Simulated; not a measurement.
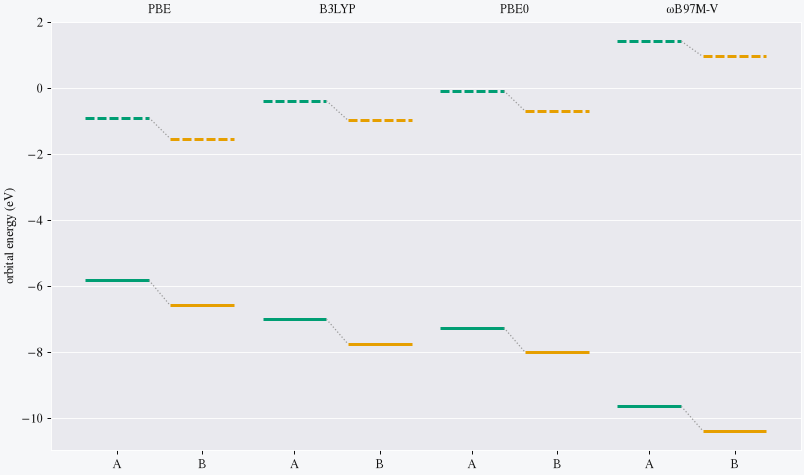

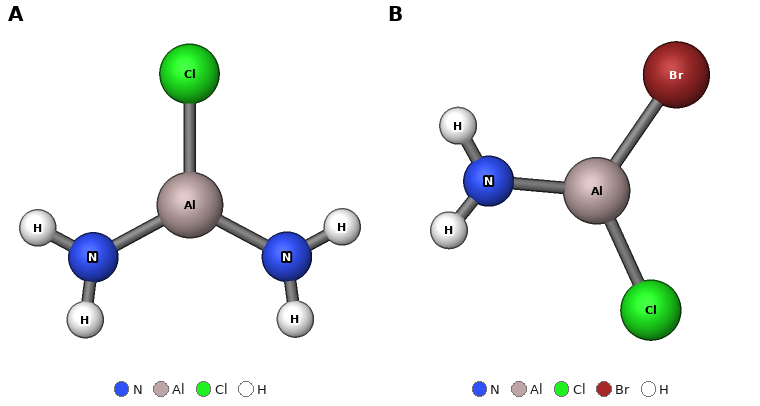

One change: A, AlN₂H₄Cl (SMILES [NH2][Al]([NH2])[Cl]), becomes B, AlNH₂BrCl (SMILES [NH2][Al]([Cl])[Br]). NH₂ on Al is replaced by Br. HOMO (solid) and LUMO (dashed) computed in def2-TZVPP at PBE0-D4/def2-TZVP geometries, both minima by their frequencies, gas phase. Empty levels above zero depend strongly on the basis.

What does the change do to HOMO and LUMO?

Answer. PBE: the HOMO falls by 0.76 eV, the LUMO falls by 0.64 eV, and the separation goes from 4.93 to 5.06 eV. B3LYP: the HOMO falls by 0.74 eV, the LUMO falls by 0.58 eV, and the separation goes from 6.62 to 6.78 eV. PBE0: the HOMO falls by 0.75 eV, the LUMO falls by 0.62 eV, and the separation goes from 7.18 to 7.31 eV. ωB97M-V: the HOMO falls by 0.73 eV, the LUMO falls by 0.46 eV, and the separation goes from 11.07 to 11.34 eV.

Do the functionals agree on the effect?

Answer. They agree on the direction for both levels; the HOMO shift lies between −0.76 and −0.73 eV and the LUMO shift between −0.64 and −0.46 eV, while the separations themselves differ by up to 6.3 eV between functionals.
